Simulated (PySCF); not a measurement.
# C₁₀H₁₈O₂: NMR shifts at several levels of theory, part 2 of 2

PySCF 2.14.0. Atoms count from 0. Earlier steps stand in the parts before.

**6. Shielding tensors: KT2/pcSseg-1**

What the job is given:

```
{"job": {"kind": "nmr", "xc": "KT2", "basis": "pcSseg-1", "pop": false}, "charge": 0, "multiplicity": 1}
C     -1.939650    -0.448126     2.809501
C     -1.917374     0.329968     1.720179
C     -2.792060     1.544885     1.614513
C     -1.034977     0.057944     0.523597
C     -0.467804    -1.356612     0.450084
C      0.353609    -1.552851    -0.817772
C      1.498643    -0.546865    -0.952758
C      2.621292    -0.801897     0.042507
O      2.028015    -0.591783    -2.274677
C      0.939962     0.883843    -0.830273
O      0.130830     1.164685    -1.940110
C      0.108611     1.078632     0.426904
H     -1.324653    -1.345579     2.901540
H     -2.587591    -0.207576     3.656821
H     -3.490131     1.447171     0.765980
H     -2.201954     2.456393     1.426236
H     -3.380644     1.703962     2.528576
H     -1.653206     0.214581    -0.379609
H     -1.287037    -2.091690     0.485927
H      0.161364    -1.552376     1.335435
H     -0.297810    -1.422247    -1.696937
H      0.761631    -2.578638    -0.860339
H      3.051924    -1.802732    -0.120687
H      3.422390    -0.061157    -0.095939
H      2.279831    -0.753249     1.086090
H      2.145514    -1.514658    -2.523472
H      1.808679     1.574492    -0.800855
H      0.606055     0.785727    -2.693857
H     -0.287840     2.104600     0.404322
H      0.749310     1.002013     1.320503
```

With the program's defaults for keys left out, this is: GIAO KT2/pcSseg-1 NMR shielding, non-relativistic, gas phase.

Output:

```text
coarse grid: 24192 points
cycle   1  E = -551.0151746917  dE =  1.293e+00  |g| = 1.128e+00  |ddm| = 4.953e+00
cycle   2  E = -550.5095130851  dE =  5.057e-01  |g| = 1.921e+00  |ddm| = 3.756e+00
cycle   3  E = -551.2722074964  dE = -7.627e-01  |g| = 2.269e-01  |ddm| = 2.978e+00
cycle   4  E = -551.2822887844  dE = -1.008e-02  |g| = 9.041e-02  |ddm| = 3.525e-01
cycle   5  E = -551.2840475720  dE = -1.759e-03  |g| = 3.135e-02  |ddm| = 1.131e-01
cycle   6  E = -551.2842456483  dE = -1.981e-04  |g| = 1.520e-02  |ddm| = 4.382e-02
cycle   7  E = -551.2843057069  dE = -6.006e-05  |g| = 3.764e-03  |ddm| = 1.774e-02
cycle   8  E = -551.2843088299  dE = -3.123e-06  |g| = 1.168e-03  |ddm| = 5.118e-03
final grid: 231192 points
cycle   9  E = -551.3683059512  dE = -5.335e-04  |g| = 1.902e-02  |ddm| = 1.264e-01
cycle  10  E = -551.3681682552  dE =  1.377e-04  |g| = 2.957e-02  |ddm| = 5.051e-02
cycle  11  E = -551.3683864288  dE = -2.182e-04  |g| = 4.472e-03  |ddm| = 3.592e-02
cycle  12  E = -551.3683915142  dE = -5.085e-06  |g| = 1.388e-03  |ddm| = 5.742e-03
cycle  13  E = -551.3683919621  dE = -4.479e-07  |g| = 4.821e-04  |ddm| = 1.608e-03
cycle  14  E = -551.3683920197  dE = -5.758e-08  |g| = 9.553e-05  |ddm| = 5.852e-04
cycle  15  E = -551.3683920217  dE = -2.031e-09  |g| = 3.296e-05  |ddm| = 1.324e-04
cycle  16  E = -551.3683920219  dE = -2.017e-10  |g| = 8.900e-06  |ddm| = 4.251e-05
converged SCF energy = -551.3683920219

GIAO shielding tensors (ppm)
atom      isotropic    diamagn.    paramagn.     s11        s22        s33       span
  0 C       78.591     253.015    -174.424    -12.264     96.890    151.147    163.411
  1 C       32.712     259.225    -226.513    -78.390     25.238    151.288    229.678
  2 C      157.881     245.536     -87.655    136.182    152.447    185.014     48.832
  3 C      143.954     251.311    -107.357    128.060    140.260    163.542     35.483
  4 C      151.733     251.097     -99.364    142.087    152.305    160.807     18.720
  5 C      144.512     249.032    -104.520    126.221    141.825    165.490     39.270
  6 C      110.605     251.904    -141.298     88.038    100.871    142.907     54.869
  7 C      157.584     250.021     -92.437    138.599    149.077    185.075     46.475
  8 O      231.783     391.154    -159.371    192.367    230.364    272.619     80.251
  9 C      108.178     245.823    -137.645     91.143     99.384    134.006     42.863
 10 O      280.105     391.774    -111.669    264.790    270.162    305.363     40.574
 11 C      143.652     251.865    -108.214    126.560    145.558    158.837     32.276
 12 H       26.467      33.518      -7.051     23.483     24.214     31.705      8.222
 13 H       26.314      28.152      -1.838     24.120     24.693     30.128      6.008
 14 H       29.445      27.790       1.654     25.403     28.012     34.919      9.516
 15 H       28.965      29.406      -0.441     23.902     29.783     33.211      9.310
 16 H       29.490      26.274       3.216     25.486     27.898     35.087      9.601
 17 H       28.721      34.907      -6.186     25.149     29.023     31.990      6.840
 18 H       29.658      32.452      -2.793     24.337     28.912     35.726     11.390
 19 H       29.800      34.971      -5.171     24.925     30.560     33.915      8.990
 20 H       29.029      33.026      -3.997     26.954     27.853     32.281      5.327
 21 H       30.102      32.704      -2.602     25.896     29.317     35.093      9.197
 22 H       30.475      30.787      -0.312     27.213     27.628     36.584      9.371
 23 H       30.072      30.522      -0.450     26.358     27.847     36.012      9.654
 24 H       29.485      32.449      -2.964     24.406     30.075     33.974      9.568
 25 H       31.170      33.569      -2.399     23.662     28.179     41.669     18.007
 26 H       27.411      32.790      -5.379     23.923     26.589     31.722      7.799
 27 H       28.472      34.444      -5.972     16.613     29.521     39.282     22.669
 28 H       28.880      33.101      -4.221     23.515     29.233     33.891     10.376
 29 H       30.147      34.392      -4.245     26.637     30.308     33.497      6.860
```

Run time: 51 s. Hardware: 8 threads of AMD EPYC 7R43 (Zen 3), shared host.

In short: δ C1 150.5, C0 104.6, C9 75.0, C6 72.6, H13 4.87, H12 4.71 ppm.

**7. Shielding tensors: HF/pcSseg-1**

Settings changed since step 6:

```diff
@@ -1,2 +1,2 @@
-{"job": {"kind": "nmr", "xc": "KT2", "basis": "pcSseg-1", "pop": false}, "charge": 0, "multiplicity": 1}
+{"job": {"kind": "nmr", "xc": "HF", "basis": "pcSseg-1", "pop": false}, "charge": 0, "multiplicity": 1}
 C     -1.939650    -0.448126     2.809501
```

With the program's defaults for keys left out, this is: GIAO HF/pcSseg-1 NMR shielding, non-relativistic, gas phase.

Output:

```text
final grid: 231192 points
cycle   1  E = -538.5851082566  dE =  2.920e+00  |g| = 8.363e-01  |ddm| = 4.743e+00
cycle   2  E = -538.7428553418  dE = -1.577e-01  |g| = 4.381e-01  |ddm| = 9.630e-01
cycle   3  E = -538.7784452275  dE = -3.559e-02  |g| = 1.104e-01  |ddm| = 4.415e-01
cycle   4  E = -538.7819125588  dE = -3.467e-03  |g| = 1.365e-02  |ddm| = 1.370e-01
cycle   5  E = -538.7819775399  dE = -6.498e-05  |g| = 3.629e-03  |ddm| = 2.536e-02
cycle   6  E = -538.7819825261  dE = -4.986e-06  |g| = 1.386e-03  |ddm| = 6.825e-03
cycle   7  E = -538.7819832439  dE = -7.179e-07  |g| = 3.705e-04  |ddm| = 2.576e-03
cycle   8  E = -538.7819833057  dE = -6.178e-08  |g| = 1.276e-04  |ddm| = 8.405e-04
cycle   9  E = -538.7819833123  dE = -6.530e-09  |g| = 3.429e-05  |ddm| = 2.406e-04
cycle  10  E = -538.7819833129  dE = -6.205e-10  |g| = 1.172e-05  |ddm| = 7.206e-05
converged SCF energy = -538.7819833129

GIAO shielding tensors (ppm)
atom      isotropic    diamagn.    paramagn.     s11        s22        s33       span
  0 C       76.688     252.985    -176.297    -42.204    111.496    160.771    202.975
  1 C       30.594     259.132    -228.538   -111.698     35.067    168.412    280.109
  2 C      167.796     239.841     -72.045    148.654    163.946    190.787     42.133
  3 C      159.950     246.342     -86.392    146.232    156.134    177.486     31.254
  4 C      165.770     245.883     -80.114    156.573    167.766    172.970     16.398
  5 C      157.604     244.784     -87.180    142.726    155.468    174.618     31.891
  6 C      128.873     246.861    -117.988    108.741    119.228    158.651     49.910
  7 C      166.106     245.697     -79.592    150.422    157.783    190.112     39.690
  8 O      269.675     394.298    -124.623    232.313    279.064    297.649     65.336
  9 C      126.584     241.303    -114.719    113.259    118.266    148.227     34.968
 10 O      314.494     393.913     -79.419    291.877    296.482    355.125     63.248
 11 C      158.270     247.256     -88.986    143.446    161.820    169.545     26.099
 12 H       26.896      32.693      -5.798     23.473     24.299     32.915      9.442
 13 H       26.660      29.431      -2.771     24.155     24.337     31.487      7.332
 14 H       30.001      27.268       2.733     25.500     28.528     35.975     10.474
 15 H       29.638      28.100       1.538     24.129     30.537     34.250     10.121
 16 H       29.847      27.500       2.347     25.012     28.182     36.347     11.335
 17 H       29.837      33.949      -4.112     25.571     30.189     33.750      8.179
 18 H       30.476      32.826      -2.351     24.566     29.283     37.579     13.013
 19 H       30.590      33.934      -3.344     25.419     31.009     35.341      9.922
 20 H       29.965      32.320      -2.356     27.264     28.490     34.140      6.876
 21 H       30.774      33.190      -2.416     25.914     29.442     36.965     11.050
 22 H       30.864      30.809       0.056     27.012     27.777     37.804     10.792
 23 H       30.473      30.140       0.333     26.175     27.819     37.425     11.250
 24 H       30.397      30.963      -0.566     25.038     30.850     35.303     10.265
 25 H       31.204      33.491      -2.287     22.231     27.506     43.874     21.643
 26 H       28.594      32.614      -4.021     24.946     27.152     33.683      8.736
 27 H       28.637      33.594      -4.957     15.927     28.494     41.490     25.563
 28 H       29.758      32.872      -3.113     23.763     29.696     35.816     12.053
 29 H       31.125      33.335      -2.209     27.242     30.594     35.540      8.298
```

Wall time 34 s (8 threads of AMD EPYC 7R43 (Zen 3), shared host).

This run: δ C1 160.3, C0 114.2, C9 64.3, C6 62.0, H13 5.03, H12 4.79 ppm.

**8. Run by run: NMR shifts**

Shifts (ppm) of some atoms, chosen among heavy atoms and hydrogens apart, with basis size and wall time:

```
             run     C1    C9    C6   H26   H17     O8   O10  functions  time
   PBE0/pcSseg-1  160.4  73.1  71.0  3.55  2.26   89.9  41.8        294  62 s
    PBE/pcSseg-1  159.6  76.7  74.1  3.78  2.45  102.3  54.0        294  49 s
wB97X-D/pcSseg-1  161.3  72.8  71.2  3.50  2.19   84.5  37.1        294  83 s
    KT2/pcSseg-1  150.5  75.0  72.6  3.77  2.46   98.9  50.6        294  51 s
     HF/pcSseg-1  160.3  64.3  62.0  3.09  1.85   63.6  18.8        294  34 s
```

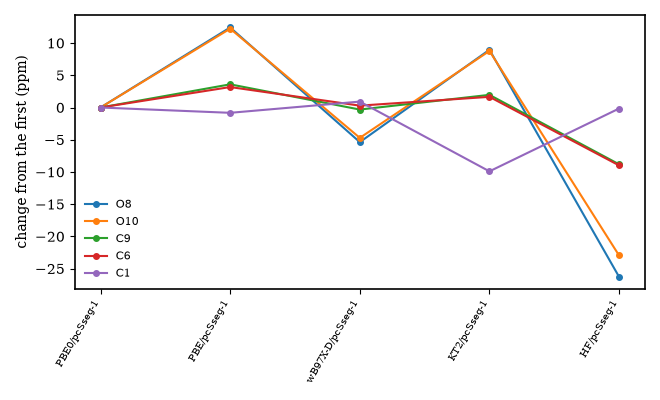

How five of the tabulated atoms move from run to run.

**9. Summary of results**

The summary covers parts 1 to 2.

| quantity | value |
| --- | --- |
| point group | C1 |
| rotational constants (main isotopes) | 1.74, 0.60, 0.53 GHz |
| 13C shifts against TMS (PBE0/pcSseg-1) | 160.4, 114.4, 73.1, 71.0, 37.4, 37.3, 37.3, 29.4, 25.9, 25.3 ppm |
| 1H shifts against TMS (PBE0/pcSseg-1, means over atoms taken as alike) | 5.06, 4.88, 3.55, 2.74, 2.26, 2.14, 1.98, 1.87, 1.38, 1.28, 1.13, 1.02, 0.85, 0.15 ppm |
| 17O shifts against H2O (PBE0/pcSseg-1) | 89.9, 41.8 ppm |
| range of the shift of O8 | 63.6 to 102.3 ppm |

In words: Single values in the summary come from the first run of each kind that ended normally (PBE0/pcSseg-1), which need not be the best level. Over 10 steps the energy fell by 0.100 eV; of the close pairs, C0–H12 changed most, 1.076 to 1.092 Å. The most deshielded carbon is C1 (fully substituted alkene carbon), at 160.4 ppm: as expected for a trigonal carbon in a double bond. At PBE0/pcSseg-1: Shielding is most anisotropic at C1 (span 258 ppm, paramagnetic term -235 ppm). In ppm, O8 moves most: its shift spreads over 38.7 ppm, from 63.6 (HF/pcSseg-1) to 102.3 (PBE/pcSseg-1).
